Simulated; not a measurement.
**B2FH3O: vertical energies of changing the electron count from a Python script**

A script is to give vertical energies of changing the electron count; the system is B2FH3O.

Program: an electronic-structure code through its Python package. Level of theory: Hartree-Fock/def2-SVPD. These are calculated values, not measurements.

## 1. Starting point

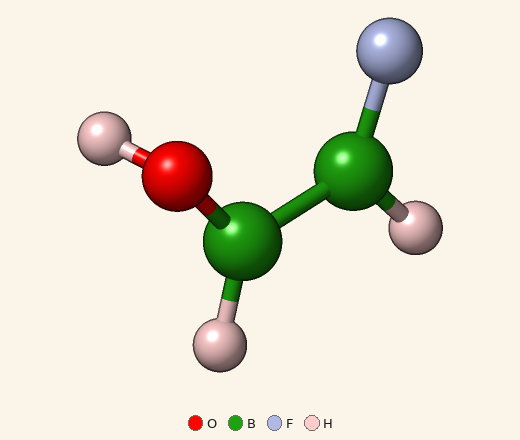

The starting structure, viewed from a chosen angle; oxygen red, boron green, fluorine light blue, hydrogen pink.

The script holds or builds the structure itself.

## 2. The script

run_ip.py

```python
import dft as az


def energy(molecule, charge=0, unpaired=0):
    calc = (
        molecule.calculation()
        .basis(gaussian="def2-SVPD")
        .functional("HF")
    )
    if charge:
        calc = calc.charge(charge)
    if unpaired:
        calc = calc.spin("collinear", total=unpaired)
    report = calc.run().report
    if report["published_state_doubts"]:
        print("  doubts:", report["published_state_doubts"])
    return report["free_energy_ev"]

GEOMETRY = """
O    -0.75550    1.11600   -0.84770
B    -0.02060    0.60500    0.23850
B     0.60420   -0.90870    0.10110
F     0.49520   -1.68580   -1.08090
H    -1.73500    0.88840   -0.67670
H     0.16730    1.26520    1.21270
H     1.30550   -1.34810    1.00740
"""

system = az.Crystal.molecule()
for line in GEOMETRY.strip().splitlines():
    symbol, *xyz = line.split()
    system = system.atom(symbol, [float(v) for v in xyz])

parent = energy(system, 0, 0)
cation = energy(system, 1, 1)
print(f"E(N)   = {parent:.5f} eV")
print(f"E(N-1) = {cation:.5f} eV  (1 unpaired)")
print(f"vertical ionisation energy {cation - parent:.3f} eV")
anion = energy(system, -1, 1)
print(f"E(N+1) = {anion:.5f} eV  (1 unpaired)")
print(f"vertical electron affinity {parent - anion:.3f} eV" + ("" if anion < parent else " (unbound in this basis)"))
print(f"fundamental gap IP - EA = {cation + anion - 2 * parent:.3f} eV")
```

## 3. The calls as engine input

The engine receives this input (first run):

```yaml
crystal:
  periodic: [false, false, false]
  atoms:
    - { symbol: O, position_ang: [-0.7555, 1.116, -0.8477] }
    - { symbol: B, position_ang: [-0.0206, 0.605, 0.2385] }
    - { symbol: B, position_ang: [0.6042, -0.9087, 0.1011] }
    - { symbol: F, position_ang: [0.4952, -1.6858, -1.0809] }
    - { symbol: H, position_ang: [-1.735, 0.8884, -0.6767] }
    - { symbol: H, position_ang: [0.1673, 1.2652, 1.2127] }
    - { symbol: H, position_ang: [1.3055, -1.3481, 1.0074] }
basis:
  gaussian:
    orbitals: def2-SVPD
hamiltonian:
  xc: hf
```

## 4. The run

On the command line:

```console
$ python run_ip.py
```

Output:

```text
E(N)   = -6130.15021 eV
E(N-1) = -6120.24528 eV  (1 unpaired)
vertical ionisation energy 9.905 eV
E(N+1) = -6130.46261 eV  (1 unpaired)
vertical electron affinity 0.312 eV
fundamental gap IP - EA = 9.593 eV
```

It took 4 s on 1 thread of Arm Neoverse V2, shared host; peak memory 0.25 GiB.

## 5. Inputs of later runs

The engine's inputs for the other runs:

Run 2, against run 1:

```diff
@@ -15,0 +16,4 @@
+magnetization:
+  spin_polarized: true
+  initial_magnetization: 1.0
+total_charge: 1.0
```

Run 3, against run 1:

```diff
@@ -15,0 +16,4 @@
+magnetization:
+  spin_polarized: true
+  initial_magnetization: 1.0
+total_charge: -1.0
```

## 6. The engine's runs

From the records of these 3 runs:

| run | system | unpaired or total moment | energy (eV) | <S²> | SCF cycles | CPU time (s) |
| --- | --- | --- | --- | --- | --- | --- |
| 1 | B2FH3O | not set | -6130.1502 | 0.00 | 12 | 0.4 |
| 2 | B2FH3O, charge +1 | 1 | -6120.2453 | 0.77 | 72 | 2.2 |
| 3 | B2FH3O, charge -1 | 1 | -6130.4626 | 0.76 | 15 | 1 |

Totals carry meaning only in balanced differences at one level of theory.

## 7. Summary of results

| quantity | value |
| --- | --- |
| vertical ionisation energy | 9.905 eV |
| vertical electron affinity | 0.312 eV |
| runs compared | 3 |

The ionisation energy is a difference of two total energies at the neutral geometry. The anion lies below the neutral molecule at this geometry. At this unrelaxed geometry removing an electron costs 9.90 eV and adding one releases 0.31 eV. The geometry is a force-field or estimated start, not a minimum of this method, and the basis set is short of its limit. All parts are taken at fixed geometry, without zero-point energy. At an unrelaxed start these energies can be a whole eV from those at the minimum, and a small affinity can change sign.
